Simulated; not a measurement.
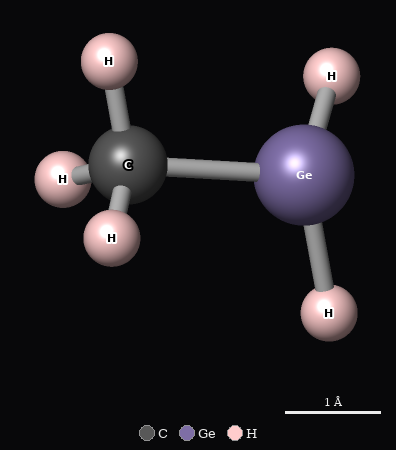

Starting structure of CH$_{5}$Ge (multiplicity 2) (coarse preliminary run). A ball-and-stick model, seen from a free direction.

The start comes from a force field.

Theory: UKS PBE-D4/def2-SVP.

The input:
```yaml
crystal:
  periodic: [false, false, false]
  atoms:
    - {symbol: C, position_ang: [-0.216000, -0.835300, -0.187200]}
    - {symbol: Ge, position_ang: [0.387700, 0.808800, 0.685900]}
    - {symbol: H, position_ang: [-1.219300, -1.140200, 0.294000]}
    - {symbol: H, position_ang: [0.584100, -1.572400, -0.153600]}
    - {symbol: H, position_ang: [-0.488700, -0.566300, -1.277800]}
    - {symbol: H, position_ang: [-0.691800, 1.933900, 0.613700]}
    - {symbol: H, position_ang: [1.705200, 1.303600, -0.020700]}
basis:
  gaussian: {orbitals: def2-SVP}
magnetization: {spin_polarized: true, initial_magnetization: 1}
hamiltonian: {xc: pbe, dispersion: d4}
relax: {f_tol: 0.03, max_steps: 200}
```

Question: Predict the outcome.

Answer: The largest move after the best rigid fit is that of H4, 0.071 Å. By element the largest moves are H 0.071 Å, C 0.042 Å, Ge 0.027 Å. Near-neighbour distances that change, for instance: C1–H3 1.154 → 1.107 Å, C1–H5 1.156 → 1.110 Å, C1–Ge2 1.957 → 1.977 Å, C1–H4 1.088 → 1.107 Å. Among the angles between lasting bonds that change: H3–C1–H4 116.6° → 109.0°, H3–C1–H5 104.5° → 108.8°, Ge2–C1–H3 107.7° → 110.4°. The energy falls by 0.116 eV in 4 geometry steps. Largest force component: 2.2 eV/Å at the start, 0.0087 eV/Å at the end. The run took of the order of 12 core-seconds on a shared host.

Step by step:

| step | E − E(0), eV | largest force component, eV/Å |
| --- | --- | --- |
| 0 | 0.0000 | 2.1780 |
| 1 | -0.1055 | 0.6419 |
| 2 | -0.1153 | 0.0715 |
| 3 | -0.1155 | 0.0579 |
| 4 | -0.1160 | 0.0087 |

Final geometry:

```xyz
7

C    -0.2486   -0.8153   -0.2043
Ge    0.4013    0.8307    0.6777
H    -1.1692   -1.1804    0.2897
H     0.5227   -1.6077   -0.1606
H    -0.4769   -0.5965   -1.2682
H    -0.6814    1.9565    0.6188
H     1.7133    1.3447    0.0012
```

The end point in the same view:

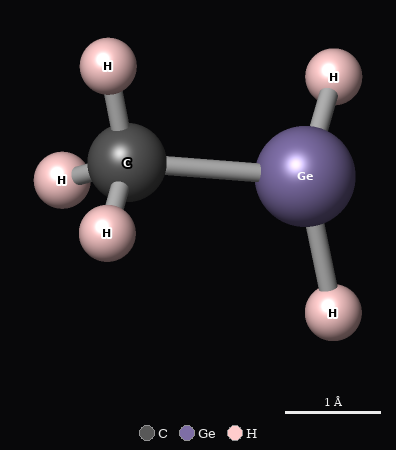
